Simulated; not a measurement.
Consider C3HGe (charge −1).

Input

```
crystal:
  periodic: [false, false, false]
  atoms:
    - {symbol: C, position_ang: [1.205953, -1.359104, -0.486254]}
    - {symbol: C, position_ang: [0.840346, -0.287949, 0.095264]}
    - {symbol: C, position_ang: [0.107863, 0.774970, 0.711735]}
    - {symbol: Ge, position_ang: [-1.349165, -0.247600, 0.349105]}
    - {symbol: H, position_ang: [0.506773, 1.697942, 1.136399]}
basis:
  gaussian:
    orbitals: def2-TZVPD
total_charge: -1
hamiltonian:
  xc: pbe0
output:
  forces: true
  orbitals: {seedname: orbitals}
```

Launched as:

```sh
dft run input.yaml --threads 2 --pin off --max-ram 4350MiB --events-out events.jsonl --progress --plain --runs-dir runs
```

Geometry: PBE0-D3(BJ)/def2-SVPD.

Theory: isolated molecule in a Gaussian basis; Kohn-Sham density functional theory, functional PBE0.

What can the converged electron density and electron localisation function tell about the bonding?

Answer. C–C (1.27 Å): ρ at the midpoint is about 2.6 e/Å³; the ELF peaks at about 0.90 between the atoms: a short, multiple covalent bond.
C–Ge (1.82 Å): ρ is about 0.98 e/Å³ halfway; the ELF peaks at about 0.80 in the valence shell of C, 0.7 Å from its nucleus, and is about 0.45 at the midpoint.
C–H (1.09 Å): the density is about 1.9 e/Å³ at the midpoint; the ELF climbs to about 1 towards the hydrogen, as it does in any bond to H: an ordinary covalent bond to hydrogen.
C–C (1.43 Å): the density is about 1.9 e/Å³ at the midpoint; the ELF peaks at about 0.90 between the atoms; localised, covalent bonding.

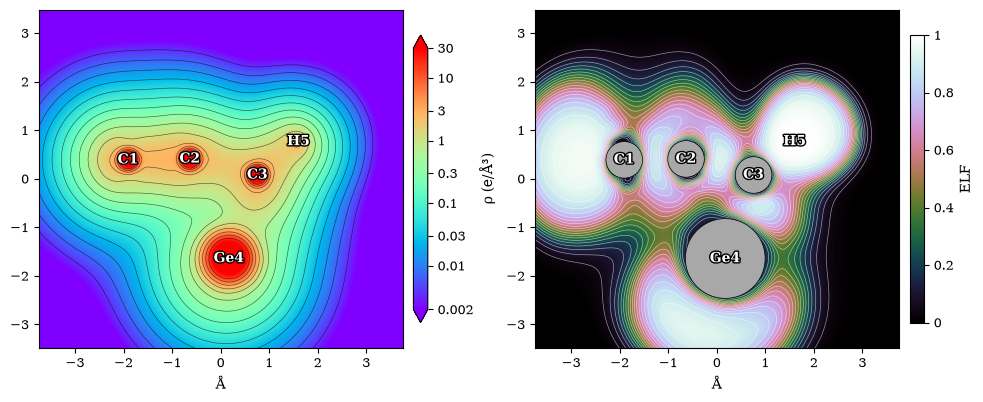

Computed electron density and electron localisation function on the molecular plane, in this order. Grey discs cover the atomic cores in the ELF map. 

The run behind this (5 atoms in its input) took 3.9 s (wall time) on 2 threads of Arm Neoverse V1. The host was shared, so the time is rough. The program was a development build.
